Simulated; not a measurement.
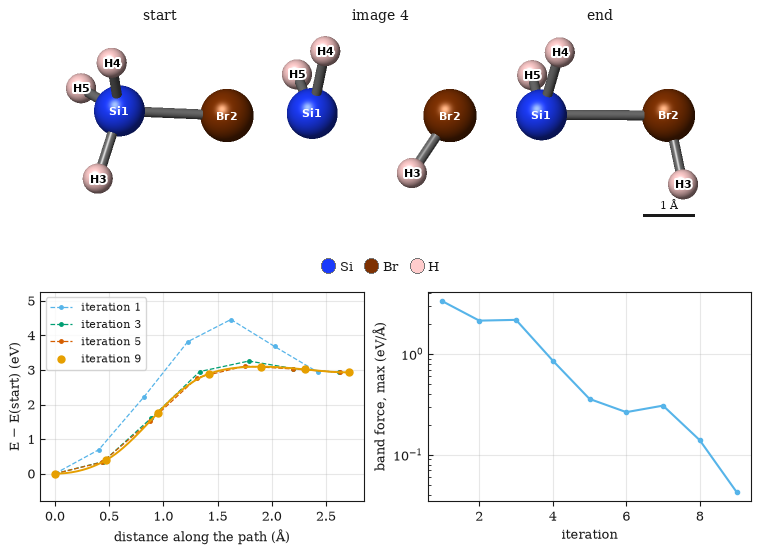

A search for the minimum-energy path of SiH3Br by the nudged elastic band. Images are numbered from 0 (start) to 6 (end). The plot follows the band through its iterations. The picture is a ball-and-stick view, seen at a tilt.

Theory: RKS PBE0-D4/def2-SVP.

The input:
```yaml
crystal:
  periodic: [false, false, false]
  atoms:
    - {symbol: Si, position_ang: [0.041862, 0.158001, 0.003045]}
    - {symbol: Br, position_ang: [-0.526445, -1.986876, -0.038343]}
    - {symbol: H, position_ang: [-0.323160, 0.763184, -1.298093]}
    - {symbol: H, position_ang: [-0.694826, 0.815430, 1.106403]}
    - {symbol: H, position_ang: [1.502569, 0.250161, 0.226989]}
basis:
  gaussian: {orbitals: def2-SVP}
hamiltonian: {xc: pbe0, dispersion: d4}
neb:
  images: 5
  climbing: true
  max_iterations: 40
  initial_path: idpp
  final_atoms:
    - {symbol: Si, position_ang: [0.375586, 1.076258, 0.222534]}
    - {symbol: Br, position_ang: [-0.549776, -1.253241, -0.559354]}
    - {symbol: H, position_ang: [-0.986041, -0.893950, -1.869356]}
    - {symbol: H, position_ang: [-0.413645, 0.799751, 1.496251]}
    - {symbol: H, position_ang: [1.573876, 0.271083, 0.709925]}
```

Command:
```bash
dft run in.yaml --threads 2 --pin off --events-out ev --progress --plain --max-ram 4352MiB
```

How did the profile develop, and is the result final?

Answer. The run is converged, with reservations. The band converged in 9 iterations. The largest component of the band force went from 3.3 to 0.043 eV/Å. The climbing image converged on the top of the path. Its curvatures weren't checked. The largest force component is 0.15 eV/Å at the start and 0.21 eV/Å at the end; unless such forces sit on atoms held in place, that end is no minimum, and the barrier measured from it can be far off. The first iteration put the highest image at 4.46 eV. Forward barrier 3.10 eV, backward barrier 0.16 eV, with image 4 at the top; the reaction energy is +2.93 eV.

The run took 36 s on 2 threads of Intel Xeon 6975P-C, with other jobs on the host.
